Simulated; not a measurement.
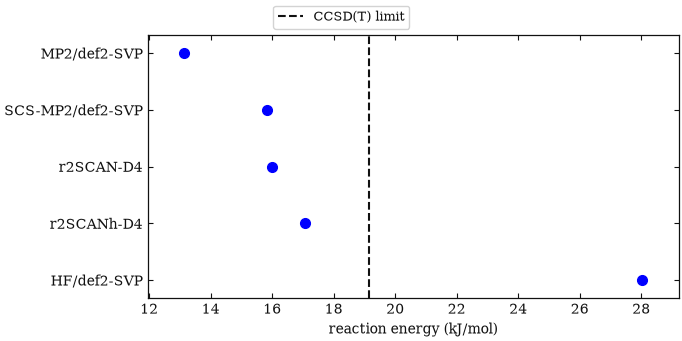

Electronic reaction energy of Si₂SbH₇S ([SiH3][S][SbH][SiH3]) + CH₅BO (CBO) → CH₇SbSi ([CH3][SbH][SiH3]) + BSiH₅SO (OBS[SiH3]) (SMILES in brackets) at several levels (functionals in def2-TZVPP unless a basis is named), isolated molecules at PBE0-D4 triple-zeta geometries, minima by their frequencies, no zero-point or thermal terms. The line is frozen-core CCSD(T) at the basis limit (MP2 extrapolated from triple and quadruple zeta, plus CCSD(T) less MP2 in a smaller set). The distance of MP2/def2-SVP, SCS-MP2/def2-SVP and HF/def2-SVP to the limit includes basis error. Core potentials past Kr. The limit lies 6.7 kJ/mol from CCSD(T)/def2-TZVPP, so the line itself is uncertain by a part of that.

Q: What range do the values span, the line included?

A: From 13.1 kJ/mol (MP2/def2-SVP) to 28.0 kJ/mol (HF/def2-SVP).

Q: Give the values.

A:
```tsv
level	kJ/mol	less CCSD(T) limit
MP2/def2-SVP	13.1	−6.0
SCS-MP2/def2-SVP	15.8	−3.3
r2SCAN-D4	16.0	−3.1
r2SCANh-D4	17.1	−2.1
HF/def2-SVP	28.0	8.9
CCSD(T) limit	19.1	0.0
```

Caveats: outer-core shells are correlated without core-valence functions, which makes the correlated values less sure; spin-orbit coupling is left out, and with Sb it can shift these values; one conformer of each flexible molecule.
